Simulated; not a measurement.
# Electronic density of states of amorphous Hg₃₃S₂₅Se₈

Amorphous Hg₃₃S₂₅Se₈. The cell has 66 atoms. It was melted and quenched with a classical force field, then relaxed with the functional used here. An RPBE calculation by the program (a plane-wave cutoff of 420 eV and the Γ point alone). The curves show what each element contributes.

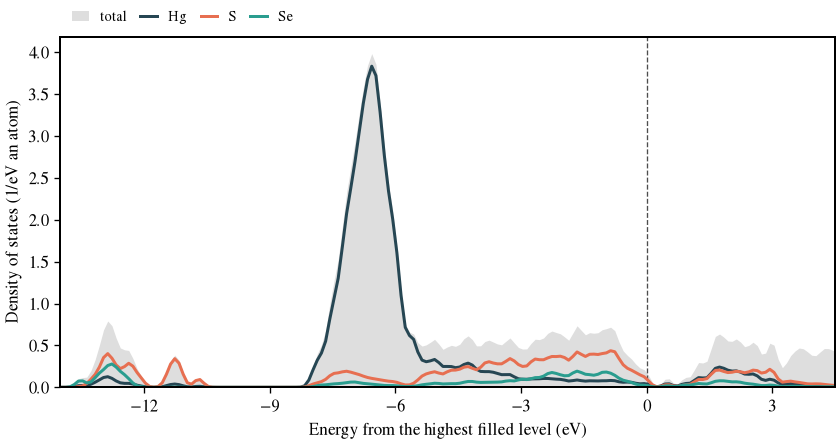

The gap between the highest filled and the lowest empty level is 0.5 eV. Only the Γ point was run; other k-points may narrow this a little. The uppermost 1.5 eV of filled states are mostly S p (about 65 %), then Se p (20 %). The coloured curves come from projections on atomic orbitals, which miss part of the empty states. Gaps from RPBE are as a rule too small. Spin–orbit coupling is left out. Another cell of the same composition would give somewhat different levels, above all at the edges of the gap, where single levels can stand apart from the rest.

Cost of the run (SCF and DOS, RPBE, Hg33Se8S25, 66 atoms, k-mesh 1×1×1, cutoff 420 eV): 38 s of wall time on 8 threads of Intel Xeon Platinum 8175M at 2.50GHz (Skylake/Cascade Lake), shared host.
